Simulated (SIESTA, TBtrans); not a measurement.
# 21 atomic layers of ZnSe(001), Se-terminated, between Ag(100) leads (relaxed at zero bias, lead layers held): electron transport, part 2 of 3

A study of how the conductance of 21 atomic layers of ZnSe(001), Se-terminated, between Ag(100) leads (relaxed at zero bias, lead layers held) changes with the level of theory. The current runs along the third cell vector; the first and last atoms are layers of the leads.

SIESTA 5.4.2 and TBtrans 5.4.2; PBE, numerical atomic orbitals (DZP), PseudoDojo norm-conserving files converted to PSML; other levels are named step by step (the session's first sound run).

So far. Step 2 (Relaxing the channel): The path lists 4 of the run's 5 geometries; the energy of the last one is missing from the table. From the first geometry to the last the energy changes by -0.135 eV. Step 3 (One principal layer of the lead): SIESTA lists orbital radii in bohr. The longest on the lead's atoms, 6.90 bohr, is 3.65 Å, so two such orbitals overlap up to 7.30 Å; the nearest atoms of layers two apart are 10.58 Å apart.

**4. Self-consistent junction, 0 V, case PBE, DZP, periodic**

This step: PBE, numerical atomic orbitals (DZP), PseudoDojo norm-conserving files converted to PSML; periodic run of the junction (SIESTA 5.4.2).

System of this step: 21 atomic layers of ZnSe(001), Se-terminated, between Ag(100) leads as built, then relaxed. The cell holds 47 atoms: 26 Ag, 11 Se and 10 Zn. Its edges and angles: a = 4.150 Å, b = 4.150 Å, c = 56.568 Å, α = 90.0°, β = 90.0°, γ = 90.0°. Regions: left electrode layer, 8 atoms (8 Ag); scattering region, 31 atoms (10 Ag, 11 Se and 10 Zn); right electrode layer, 8 atoms (8 Ag). The structure's axis is c.

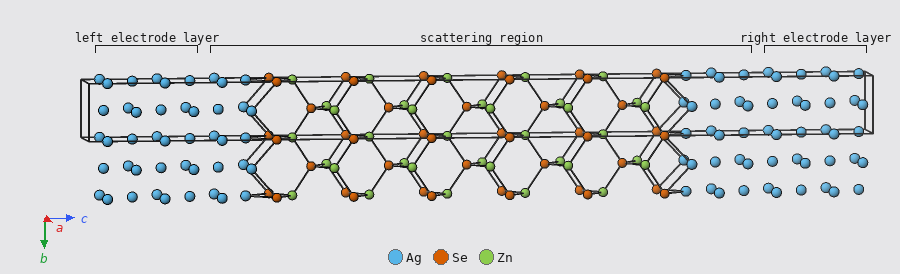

The cell of this step (silver blue, selenium orange, zinc green). 1×2×1 cells are drawn. Some periodic images of atoms are drawn too.

The junction runs as a periodic cell, and its Hamiltonian is saved for the transmission.

The input, DEV.fdf:

```
SystemLabel DEV
NumberOfAtoms 47
NumberOfSpecies 3
%block ChemicalSpeciesLabel
  1 47 Ag
  2 34 Se
  3 30 Zn
%endblock ChemicalSpeciesLabel
LatticeConstant 1.0 Ang
%block LatticeVectors
  4.150000 0.000000 0.000000
  0.000000 4.150000 0.000000
  0.000000 0.000000 56.567674
%endblock LatticeVectors
AtomicCoordinatesFormat Ang
%block AtomicCoordinatesAndAtomicSpecies
  0.000000 0.000000 1.037500 1
  2.075000 2.075000 1.037500 1
  2.075000 0.000000 3.112500 1
  0.000000 2.075000 3.112500 1
  0.000000 0.000000 5.187500 1
  2.075000 2.075000 5.187500 1
  2.075000 0.000000 7.262500 1
  0.000000 2.075000 7.262500 1
  0.000000 -0.000000 9.310821 1
  2.075000 2.075000 9.313706 1
  2.075000 -0.000000 11.290867 1
  -0.000000 2.075000 11.426875 1
  0.000000 0.000000 13.254720 2
  2.075000 0.000000 14.657506 3
  2.075000 2.075000 16.017267 2
  0.000000 2.075000 17.408554 3
  -0.000000 -0.000000 18.806987 2
  2.075000 -0.000000 20.213543 3
  2.075000 2.075000 21.617080 2
  -0.000000 2.075000 23.025498 3
  0.000000 -0.000000 24.430637 2
  2.075000 -0.000000 25.840362 3
  2.075000 2.075000 27.248518 2
  -0.000000 2.075000 28.655367 3
  0.000000 -0.000000 30.063210 2
  2.075000 0.000000 31.467346 3
  2.075000 2.075000 32.872901 2
  0.000000 2.075000 34.275297 3
  -0.000000 0.000000 35.681232 2
  2.075000 0.000000 37.080439 3
  2.075000 2.075000 38.471442 2
  -0.000000 2.075000 39.831929 3
  -0.000000 -0.000000 41.236869 2
  2.075000 0.000000 43.063258 1
  0.000000 2.075000 43.201430 1
  0.000000 -0.000000 45.180995 1
  2.075000 2.075000 45.178465 1
  2.075000 0.000000 47.240052 1
  -0.000000 2.075000 47.242526 1
  0.000000 0.000000 49.305174 1
  2.075000 2.075000 49.305174 1
  2.075000 0.000000 51.380174 1
  0.000000 2.075000 51.380174 1
  0.000000 0.000000 53.455174 1
  2.075000 2.075000 53.455174 1
  2.075000 0.000000 55.530174 1
  0.000000 2.075000 55.530174 1
%endblock AtomicCoordinatesAndAtomicSpecies
XC.Functional GGA
XC.Authors PBE
PAO.BasisSize DZP
PAO.EnergyShift 0.01 Ry
PAO.SplitNorm 0.15
Mesh.Cutoff 300 Ry
ElectronicTemperature 300 K
Spin non-polarized
MaxSCFIterations 200
SCF.MustConverge true
SCF.DM.Tolerance 0.0001
SCF.H.Tolerance 0.001 eV
SCF.Mixer.Method Pulay
SCF.Mixer.Weight 0.05
SCF.Mixer.History 10
WriteMullikenPop 1
%block kgrid.MonkhorstPack
  6 0 0 0.0
  0 6 0 0.0
  0 0 2 0.0
%endblock kgrid.MonkhorstPack
%block TS.Elecs
  Left
  Right
%endblock TS.Elecs
%block TS.Elec.Left
  HS ELEC.TSHS
  DM-init bulk
  chemical-potential Left
  semi-inf-direction -A3
  electrode-position 1
  bulk true
  Eta 0.0001 eV
  Out-of-core true
  tbt.Out-of-core false
%endblock TS.Elec.Left
%block TS.Elec.Right
  HS ELEC.TSHS
  DM-init bulk
  chemical-potential Right
  semi-inf-direction +A3
  electrode-position end -1
  bulk true
  Eta 0.0001 eV
  Out-of-core true
  tbt.Out-of-core false
%endblock TS.Elec.Right
%block TS.ChemPots
  Left
  Right
%endblock TS.ChemPots
%block TS.ChemPot.Left
  mu V/2
  contour.eq
    begin
      C-Left
      T-Left
    end
%endblock TS.ChemPot.Left
%block TS.Contour.C-Left
  part circle
  from -150.0 eV + V/2 to -10 kT + V/2
  points 40
  method g-legendre
%endblock TS.Contour.C-Left
%block TS.Contour.T-Left
  part tail
  from prev to inf
  points 10
  method g-fermi
%endblock TS.Contour.T-Left
%block TS.ChemPot.Right
  mu -V/2
  contour.eq
    begin
      C-Right
      T-Right
    end
%endblock TS.ChemPot.Right
%block TS.Contour.C-Right
  part circle
  from -150.0 eV - V/2 to -10 kT - V/2
  points 40
  method g-legendre
%endblock TS.Contour.C-Right
%block TS.Contour.T-Right
  part tail
  from prev to inf
  points 10
  method g-fermi
%endblock TS.Contour.T-Right
TS.Elecs.Neglect.Principal true
TS.Contours.Eq.Pole 2.5 eV
%block TS.Contours.nEq
  neq
%endblock TS.Contours.nEq
%block TS.Contour.nEq.neq
  part line
  from -|V|/2 - 5 kT to |V|/2 + 5 kT
  delta 0.02 eV
  method mid-rule
%endblock TS.Contour.nEq.neq
Diag.ParallelOverK true
SaveElectrostaticPotential true
DM.UseSaveDM true
SolutionMethod diagon
TS.HS.Save true
```

Started as:

```sh
$ OMP_NUM_THREADS=1 mpirun -n 4 siesta DEV.fdf > periodic.scf0.out
```

Log:

```text
[set-up: chosen lines alone; mixer, timer, moment and ruler lines and repeats of a warning are left out throughout]
                           *  WELCOME TO SIESTA  *
reinit: Reading from file DEV.fdf
reinit: System Label: DEV
Semicore shell(s) with  8 electrons included in the valence for Ag
Semicore shell(s) with 10 electrons included in the valence for Se
Semicore shell(s) with  8 electrons included in the valence for Zn
# WARNING: This information might be incomplete!
siesta: System type = bulk
initatomlists: Number of atoms, orbitals, and projectors:     47   882   846
redata: Spin configuration                          = none
redata: Mesh Cutoff                                 =   300.0000 Ry
redata: Max. number of SCF Iter                     =      200
Total number of electrons:   870.000000
siesta: k-grid: Number of k-points = 46
Attempting to read DM from file... Failed...
InitMesh: MESH = 48 x 48 x 600 = 1382400
InitMesh: Mesh cutoff (required, used) =   300.000   310.934 Ry
[...]
iscf     Eharris(eV)        E_KS(eV)     FreeEng(eV)     dDmax    Ef(eV) dHmax(eV)
   scf:    1  -201765.310037  -202444.266867  -202444.323344  1.491988 -0.181620 82.550918
   scf:    2  -194818.368814  -200144.791966  -200144.837922  2.864580 -0.043268401.203238
   scf:    3  -202698.678802  -202612.744422  -202612.764268  3.046917 -0.513881 26.945348
   scf:    4  -202672.997178  -202652.236084  -202652.257664  0.136607 -0.711810 37.233844
   scf:    5  -202756.591976  -202729.923143  -202729.938065  0.374039 -1.428117 44.241839
   scf:    6  -202776.469393  -202766.015538  -202766.029498  0.111869 -1.638215 17.301577
   scf:    7  -202791.866348  -202779.981916  -202779.994725  0.118656 -1.814204 13.122923
   scf:    8  -202796.205089  -202789.844165  -202789.861128  0.155061 -2.064074  6.648695
   scf:    9  -202791.630993  -202790.857886  -202790.874832  0.027297 -2.110659  3.753519
   scf:   10  -202791.264155  -202791.267233  -202791.284249  0.034043 -2.171269  1.207848
   scf:   11  -202791.292036  -202791.319988  -202791.335957  0.021958 -2.197750  1.464229
   scf:   12  -202791.380629  -202791.362697  -202791.378955  0.009005 -2.225459  0.651945
   scf:   13  -202791.342986  -202791.361538  -202791.378014  0.005573 -2.244673  0.790142
   scf:   14  -202791.381219  -202791.380947  -202791.397248  0.016290 -2.270090  0.215034
   scf:   15  -202791.384321  -202791.383008  -202791.399371  0.001081 -2.272269  0.153510
   scf:   16  -202791.385579  -202791.384616  -202791.400953  0.003362 -2.280871  0.092640
   scf:   17  -202791.384837  -202791.384910  -202791.401282  0.001362 -2.279837  0.068454
   scf:   18  -202791.384989  -202791.385022  -202791.401397  0.001281 -2.282409  0.077036
   scf:   19  -202791.385128  -202791.385124  -202791.401508  0.000836 -2.285448  0.034951
   scf:   20  -202791.385138  -202791.385136  -202791.401529  0.000460 -2.287059  0.029781
   scf:   21  -202791.385182  -202791.385165  -202791.401566  0.000561 -2.288424  0.034830
   scf:   22  -202791.385273  -202791.385230  -202791.401626  0.000950 -2.290190  0.009840
   scf:   23  -202791.385242  -202791.385238  -202791.401633  0.000400 -2.290998  0.007268
   scf:   24  -202791.385240  -202791.385239  -202791.401635  0.000097 -2.291265  0.005331
   scf:   25  -202791.385241  -202791.385240  -202791.401636  0.000085 -2.291505  0.003062
   scf:   26  -202791.385242  -202791.385241  -202791.401637  0.000066 -2.291455  0.001196
   scf:   27  -202791.385241  -202791.385241  -202791.401637  0.000019 -2.291465  0.000741
SCF Convergence by DM+H criterion
max |DM_out - DM_in|         :     0.0000186299
max |H_out - H_in|      (eV) :     0.0007410401
SCF cycle converged after 27 iterations
[...]
siesta: E_KS(eV) =          -202791.3852
[...]
Max    0.153403    constrained
[...]
siesta: Final energy (eV):
siesta:  Band Struct. =  -30433.559264
siesta:       Kinetic =   86278.337864
siesta:       Hartree =  212564.636721
siesta:         Edftu =       0.000000
siesta:       Eso     =       0.000000
siesta:    Ext. field =       0.000000
siesta:         Exch. =  -28171.670513
siesta:         Corr. =   -1587.158815
siesta:     Bulk bias =       0.000000
siesta:   Exch.-corr. =  -29758.829328
siesta:  Ion-electron = -516128.369173
siesta:       Ion-ion =   44252.838675
siesta:       Ekinion =       0.000000
siesta: D3 dispersion =       0.000000
siesta:         Total = -202791.385241
siesta:         Fermi =      -2.291465
[...]
WARNING: BASIS_ENTHALPY and BASIS_HARRIS_ENTHALPY files are deprecated. They will be removed in future releases.
[...]
Job completed
Job completed
```

Wall time 15 min (4 MPI ranks of Arm Neoverse V1, shared host); peak memory 1.6 GiB.

This step gave:

```yaml
free_energy: -202791.4016 eV
fermi_energy: -2.291 eV
orbitals: 882
lead_step: -0.01601 eV
```

This run is periodic; the leads' self-energies come in only at the next step. Counted from each run's Fermi level, the end layer's on-site energies lie 0.016 eV from those of the bulk electrode, a small step on average.

**5. Transmission at zero bias, case PBE, DZP, periodic**

This step: PBE, numerical atomic orbitals (DZP), PseudoDojo norm-conserving files converted to PSML; Hamiltonian of the periodic cell between leads' self-energies (TBtrans 5.4.2).

T(E) comes from the Green function of the saved Hamiltonian with both leads attached, energy by energy.

The input, TBT.fdf:

```
TS.Voltage 0 eV
TBT.HS DEV.TSHS
%block TBT.k
  8 0 0 0.0
  0 8 0 0.0
  0 0 1 0.0
%endblock TBT.k
%block TBT.Contour.line
  from -1.02 eV to 1.02 eV
  delta 0.04 eV
  method mid-rule
%endblock TBT.Contour.line
TBT.T.Bulk true
TBT.DOS.Gf true
TBT.T.Eig 3
TBT.Elecs.Eta 0.0001 eV
%include DEV.fdf
```

Started as:

```sh
$ OMP_NUM_THREADS=1 mpirun -n 4 tbtrans TBT.fdf > periodic.tbt0.out
```

Log:

```text
[set-up: chosen lines alone; mixer, timer, moment and ruler lines and repeats of a warning are left out throughout]
                           *  WELCOME TO TBtrans  *
reinit: Reading from file TBT.fdf
reinit: System Label: DEV
tbt: Number of transport k-points = 34
tbt: Electronic temperature (reference)             =  300.0000 K
tbt: No applied bias
tbt:           >> Electrodes <<
tbt: >> Left
tbt:   Chemical shift                               =    0.000000 eV
tbt:   Electronic temperature                       =  300.000000 K
tbt:   Electrode self-energy imaginary Eta          =  0.1000E-03 eV
tbt: >> Right
tbt:   Chemical shift                               =    0.000000 eV
tbt:   Electronic temperature                       =  300.000000 K
tbt:   Electrode self-energy imaginary Eta          =  0.1000E-03 eV
ts:              >> TBtrans contour <<
 Left principal cell is perfect!
 Right principal cell is perfect!
Region (31): [A]-device
  [ 9 -- 39 ]
  [ 1 -- 8 ]
  [ 9 -- 14 ]
  [ 40 -- 47 ]
  [ 33 -- 39 ]
Region (7): [TRI] device region
tbt: [memory] sum of electrode and sparse: 13.449 MB
tbt: Estimated file size of DEV.TBT.nc: 5.883 MB
[...]
Currents (ensure entire Fermi function window):
Left -> Right, V [V] / I [A]:  0.00000     V /  0.00000     A
Left -> Right, V [V] / P [W]:  0.00000     V /  0.00000     W
```

The job ended after 2.9 min (4 MPI ranks; peak memory 0.24 GiB).

This step gave:

- transmission at the Fermi level: 4.49e-4
- open channels of the lead: 1.828
- conductance: 4.69e-4 G₀
- conductance per area: 2.11e11 S/m²
- thermopower: -33.94 μV/K

One spin. Transmission against energy, zero at the Fermi level:

```tsv
energy (eV)	transmission
-1.000	0.00637
-0.800	8.8e-4
-0.600	3.5e-4
-0.400	2.4e-4
-0.200	2.6e-4
0.000	4.5e-4
0.200	0.00153
0.400	0.0123
0.440	0.0154
0.600	0.00887
0.800	0.00854
1.000	0.0194
```

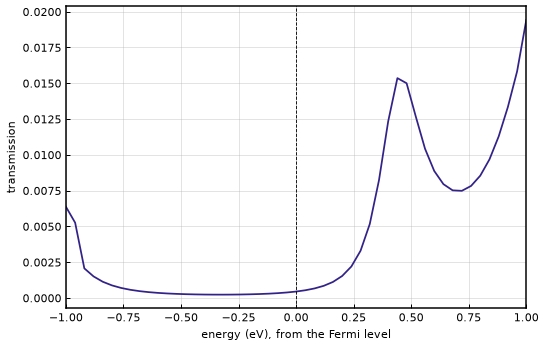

Transmission against energy.

At the mean Fermi level; k in fractions of b1, b2. Transmission by k:

```tsv
k1	k2	weight	t
-0.375	0	0.03125	1.40e-6
-0.25	0	0.03125	1.01e-6
-0.125	0	0.03125	4.17e-7
0	0	0.01562	0.02875
0.5	0	0.01562	1.80e-6
-0.375	0.125	0.03125	3.20e-9
-0.25	0.125	0.03125	7.20e-9
-0.125	0.125	0.03125	1.76e-8
0	0.125	0.03125	4.17e-7
0.125	0.125	0.03125	1.76e-8
0.25	0.125	0.03125	7.20e-9
0.375	0.125	0.03125	3.20e-9
0.5	0.125	0.03125	1.76e-9
-0.375	0.25	0.03125	1.05e-11
-0.25	0.25	0.03125	5.18e-13
-0.125	0.25	0.03125	7.14e-9
0	0.25	0.03125	9.92e-7
0.125	0.25	0.03125	7.14e-9
0.25	0.25	0.03125	5.18e-13
0.375	0.25	0.03125	1.05e-11
0.5	0.25	0.03125	1.79e-11
-0.375	0.375	0.03125	1.48e-10
-0.25	0.375	0.03125	1.06e-11
-0.125	0.375	0.03125	3.25e-9
0	0.375	0.03125	1.41e-6
0.125	0.375	0.03125	3.25e-9
0.25	0.375	0.03125	1.06e-11
0.375	0.375	0.03125	1.48e-10
0.5	0.375	0.03125	1.68e-10
-0.375	0.5	0.03125	1.69e-10
-0.25	0.5	0.03125	1.76e-11
-0.125	0.5	0.03125	1.74e-9
0	0.5	0.01562	1.78e-6
0.5	0.5	0.01562	4.05e-10
```

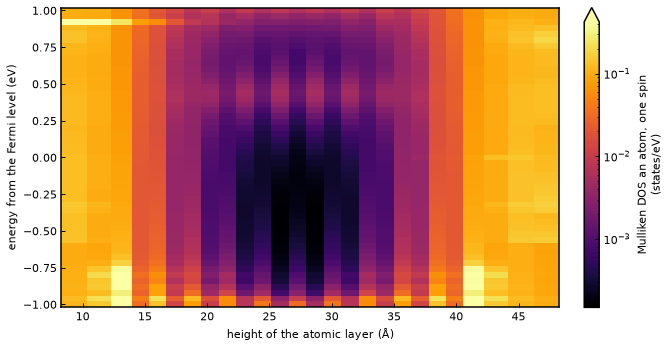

Mulliken DOS an atom, one spin over height of the atomic layer and energy from the Fermi level.

One spin. Open channels of the lead against energy, zero at the Fermi level:

```tsv
energy (eV)	open channels of the lead
-1.000	1.52
-0.880	1.58
-0.760	1.58
-0.640	1.58
-0.520	1.76
-0.400	1.76
-0.280	1.83
-0.160	1.83
-0.040	1.83
0.000	1.83
0.040	1.83
0.160	1.83
0.280	1.95
0.400	1.95
0.520	1.95
0.640	1.83
0.760	1.89
0.880	2.01
1.000	1.77
```

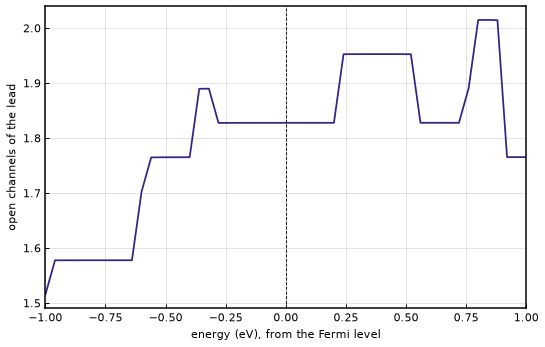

Open channels of the lead against energy.

The density of states, device has structure finer than the step of the table below, so its rows give means over 0.2 eV, whole bins alone (the curve runs from -1 to 1 eV). Peaks (eV: height): -0.96: 4.11, -0.80: 3.16, 0.92: 7.55.

One spin; device region. Table of density of states, device by energy, zero at the Fermi level; means over each step:

```tsv
energy (eV)	density of states, device (states/eV)
-0.8	2.24
-0.6	1.42
-0.4	1.54
-0.2	1.49
0.0	1.42
0.2	1.35
0.4	1.40
0.6	1.31
0.8	1.78
```

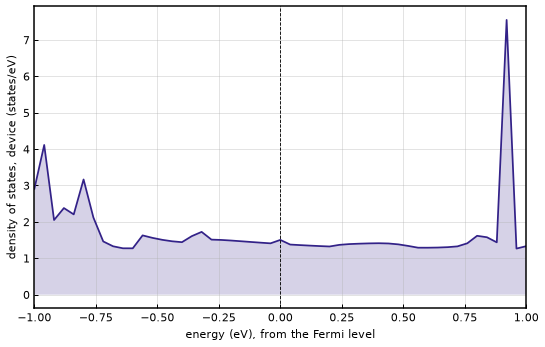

Density of states, device, plotted against energy.

Table of eigenchannel transmission, channel 1 by energy, zero at the Fermi level:

```tsv
energy (eV)	eigenchannel transmission, channel 1
-1.000	0.00637
-0.800	8.8e-4
-0.600	3.5e-4
-0.400	2.4e-4
-0.200	2.6e-4
0.000	4.5e-4
0.200	0.00153
0.400	0.0123
0.600	0.00887
0.800	0.00854
1.000	0.0194
```

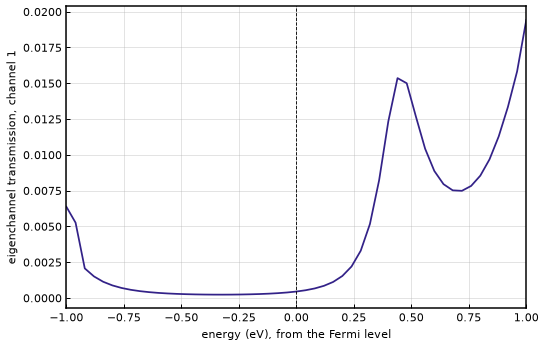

Eigenchannel transmission, channel 1, plotted against energy.

The conductance is 4.7e-4 G0. At the Fermi level one eigenchannel carries it, with T = 4.5e-4 (means over the transverse mesh). The thermopower is negative, since T(E) rises through the Fermi level. A single transverse k-point gives 100 % of T at the Fermi level, so the value hangs on the mesh. By hand: With G0 = 2e²/h = 77.48 µS, G = 4.7e-4 × 77.48 µS = 0.0363 µS, a resistance of 27.5 MΩ a cell. Mott's formula S = −(π²k²T/3e) d ln T/dE has the factor 7.33 µV/K × eV at 300 K; T(−0.05 eV) = 3.72e-4 and T(+0.05 eV) = 5.71e-4 give a slope of 4.28 per eV and S ≈ -31.4 µV/K, against -33.9 from the full integral. Per area that is a resistance of 4.74 Ω µm². The largest transmission lies at normal incidence, 0.029.

[end of part 2 of 3]

[Logs are printed without paths, hosts, clocks, repeated set-up lines and the standing remarks that a program may print on its own settings, such as how far it seeks lower states.]

[Hosts, paths, dates, database ids (printed as entryN), source tags and the programs' standing remarks are cut or masked in the printed files.]

[The hand estimate by Mott's formula is printed only where it lies within 25 % of the full integral.]
